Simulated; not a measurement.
# States layer by layer in Ca/Os(0001)

The density of states of Ca/Os(0001), projected onto the atoms of each layer (PBE, 7 × 7 k-points in the plane). Symbols along the top name the layers, the dashed line is the Fermi level. The brightest or darkest 1 % of values share one colour.

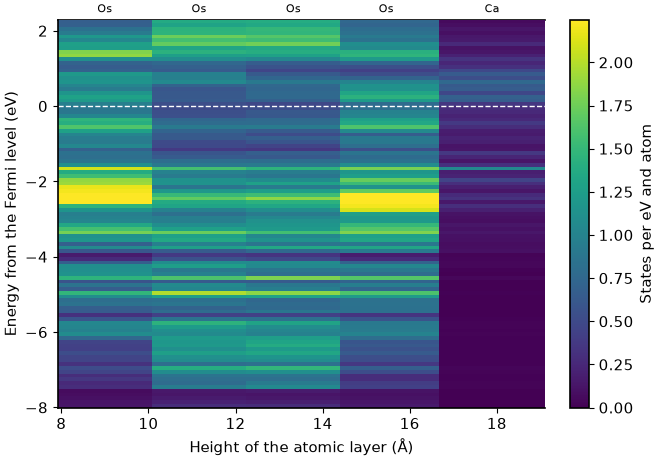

The filled Ca states in this window gather around −1.6 eV: 46 % of them lie within 0.75 eV of it. Within 1 eV of the Fermi level the Os layer at 9.0 Å has the most states, 1.11 per eV and atom, and the Ca layer at 17.9 Å (one atom a cell, where full layers have four) the fewest, 0.41. There is one Ca atom to 26.0 Å² of surface. Ca sits on the upper face alone, in fcc hollows; whether it would rather sit elsewhere isn't told here. The lower face is bare. Only some of the empty bands were computed, so the map stops below the last of them and may lack states near its top. Spin–orbit coupling is left out.

Run time: 3.5 min on 4 threads of Arm Neoverse V2, shared host (relaxation of atoms and DOS, PBE, CaOs16, 17 atoms, k-mesh 7×7×1, cutoff 420 eV).
